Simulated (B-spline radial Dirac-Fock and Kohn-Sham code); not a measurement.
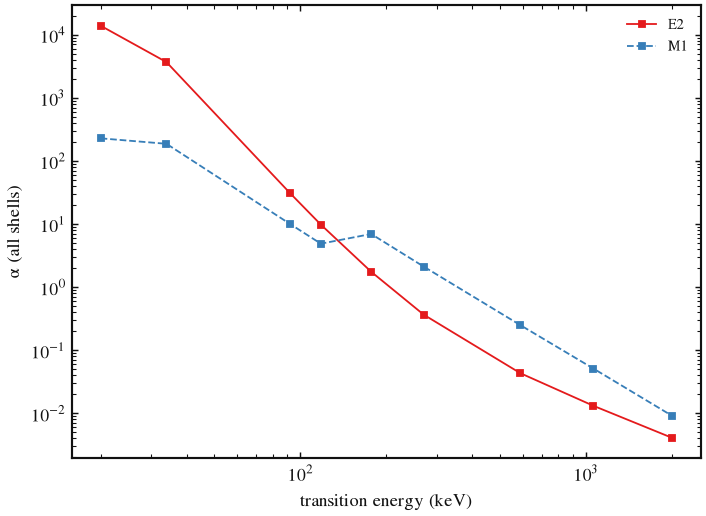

Total internal conversion coefficients against transition energy, at the marked points and joined by straight lines (also across edges). The total sums all shells and leaves out internal pair formation. System: berkelium (Z = 97). Level of theory: a Dirac–Hartree–Slater potential of the neutral atom, no hole, surface-current nucleus; calculated with a B-spline radial code.

> How do the multipoles rank at 270 keV?

M1 (2.12), E2 (0.367).

> Above what energy does an E2 transition emit more photons than conversion electrons?

Between 177 and 270 keV, where α drops through 1.
